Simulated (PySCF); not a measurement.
```xyz
18

C    -1.3877    1.1991    1.2318
C    -1.3527    0.1475    0.4233
C    -2.5288   -0.2239   -0.4286
Si    0.1745   -0.9404    0.2172
C     1.8204   -0.2233    0.8990
Si    2.5360    0.3498   -0.7857
C     0.9952   -0.5988   -1.5317
O     0.6794   -0.8957   -2.6566
H    -2.2620    1.8275    1.3168
H    -0.5486    1.4767    1.8468
H    -2.2280   -0.2791   -1.4738
H    -3.3353    0.5000   -0.3297
H    -2.9033   -1.2065   -0.1445
H    -0.1306   -2.3364    0.5479
H     1.7082    0.5667    1.6363
H     2.4313   -0.9854    1.3781
H     3.8531   -0.1647   -1.1512
H     2.4701    1.7933   -1.0073
```

Geometry: GFN2-xTB.

The calculation used PBE0/pcSseg-1, SCF density, gas phase, non-relativistic in PySCF.

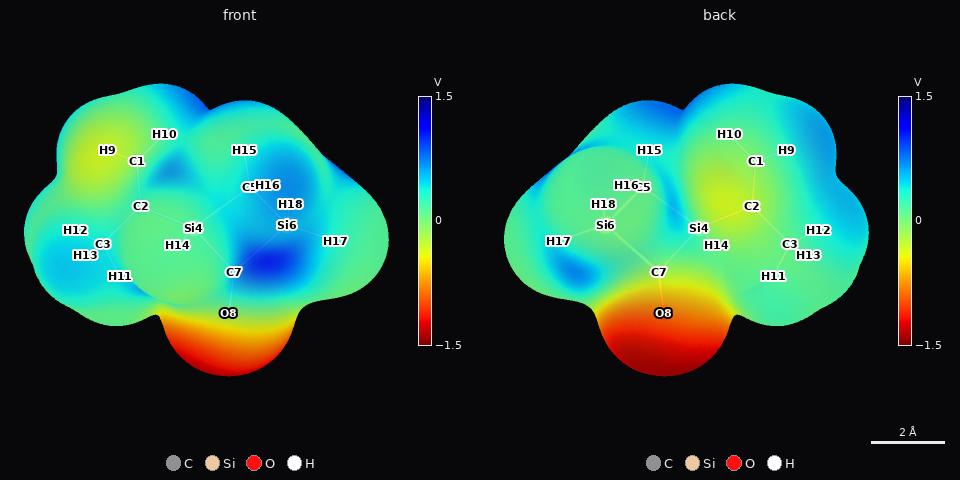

C₅H₁₀OSi₂. The molecular electrostatic potential painted on the density surface at 0.001 e/bohr³, seen from the front and from behind; the colour scale runs from red (negative) to blue (positive).

Describe the electrostatic potential map.

The most negative region (about −1.4 V) lies over O8, the most positive (about +1.0 V) over Si4, Si6 and C7. O8 is a likely acceptor of a hydrogen bond.

Time and hardware: the PBE0/pcSseg-1 NMR shielding run behind this (18 atoms in its input) took 2.2 min on one thread of Intel Xeon at 2.5 GHz, with a peak memory of 0.91 GiB. The host was shared with other jobs, which can slow a run.
